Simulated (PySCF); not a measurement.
C4H10O2

Input file:

```
{"job": {"kind": "sp", "xc": "PBE0", "basis": "def2-TZVP", "d3": "d3bj", "grid": 2}, "charge": 0, "multiplicity": 1}
C      2.705835     0.542091     0.004203
O      1.647000    -0.271745     0.396029
C      0.467489    -0.033750    -0.308121
C     -0.586750    -0.997277     0.209441
O     -1.806828    -0.870730    -0.459244
C     -2.635484     0.144854     0.016774
H      2.962262     0.404073    -1.065177
H      3.582829     0.275310     0.610243
H      2.483883     1.616757     0.161711
H      0.135322     1.017924    -0.178041
H      0.602178    -0.194860    -1.397591
H     -0.226210    -2.025636     0.052156
H     -0.702354    -0.853378     1.301998
H     -2.853481     0.024444     1.096358
H     -3.583683     0.087637    -0.536116
H     -2.213461     1.157372    -0.131781
```

Launched as:

```sh
OMP_NUM_THREADS=1 python redox_run.py task.json out
```

Geometry: PBE0-D3(BJ)/def2-SVP.

Theory: DFT single point, gas phase, functional PBE0 (PySCF 2.14.0, density-fitted response routines).

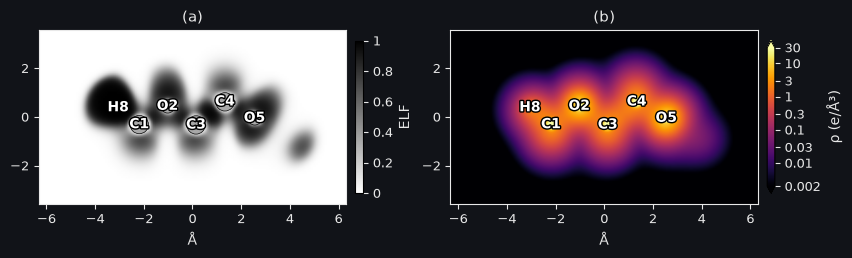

Figure 1. (a) electron localisation function; (b) total electron density on the plane of atoms O2, C1 and H8. Grey discs cover the atomic cores in the ELF map.

Q: Read the bonding off the picture.

A:
- Atoms in the plane: C, O and H.
- C–O (1.39 Å): ρ at the midpoint is about 2.2 e/Å³, with its minimum of 1.8 e/Å³ about 0.5 Å from C; the ELF peaks at about 0.90 between the atoms; a polar covalent bond.
- C–C (1.52 Å): ρ is about 1.8 e/Å³ halfway; the ELF peaks at about 0.95 between the atoms: localised, covalent bonding.
- C–H (1.10 Å): the density is about 2 e/Å³ at the midpoint; the ELF climbs to about 1 towards the hydrogen, as it does in any bond to H; a covalent bond by its length.
- The ELF also peaks beside O5 and O2, away from the bonds: lone-pair regions.

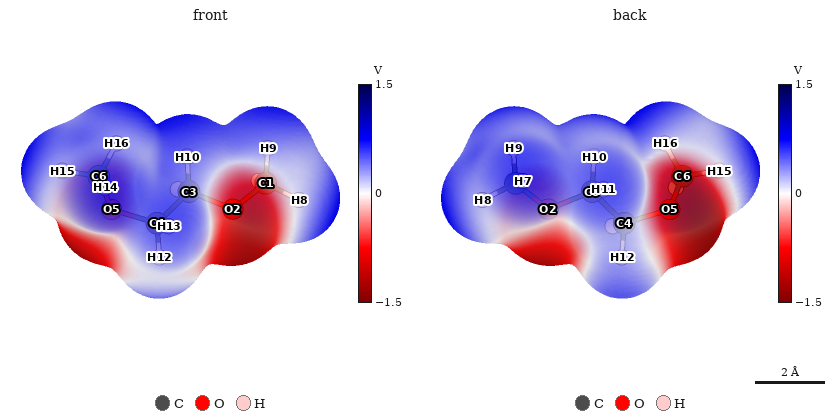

Figure 2. The electrostatic potential painted on the density surface at 0.002 e/bohr³, seen from the front and from behind; red is negative and blue positive.

Q: Where is the surface potential most negative and most positive?

A: The most negative region (about −1.4 V) lies over O5, the most positive (about +0.8 V) over H8, H10, H15 and H16. O5 is a likely acceptor of a hydrogen bond.

Q: What dipole moment does the calculation give?

A: Its dipole moment is 1.51 D.

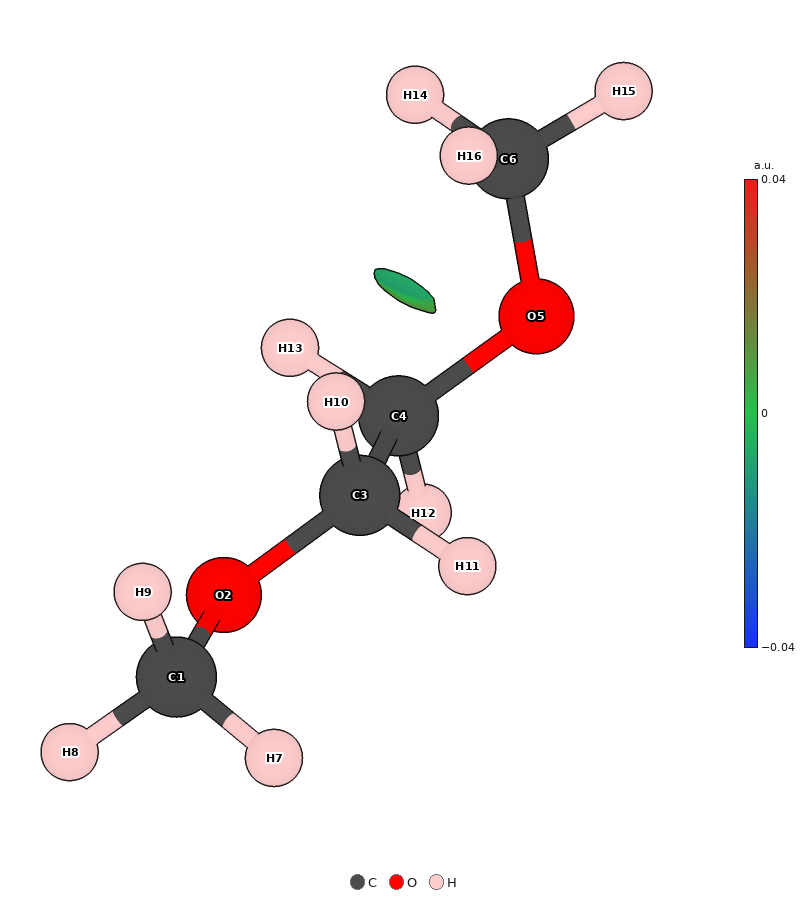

Figure 3. Non-covalent interaction (NCI) plot: the surface where the reduced density gradient is 0.5, for densities under 0.05 a.u., coloured by sign(λ₂)ρ; seen at an oblique angle.

Q: What holds or crowds the atoms apart from the covalent bonds?

A: Between H10 and C3 on one side and H16 and C6 on the other: a weak contact, attractive (blue-green) on one side and crowded (olive to red) on the other.

Cost: the PySCF run behind this (16 atoms in its input) needed 19 s of wall time on one thread of Arm Neoverse V1, with a peak memory of 0.72 GiB. The host was shared, so the time is rough.
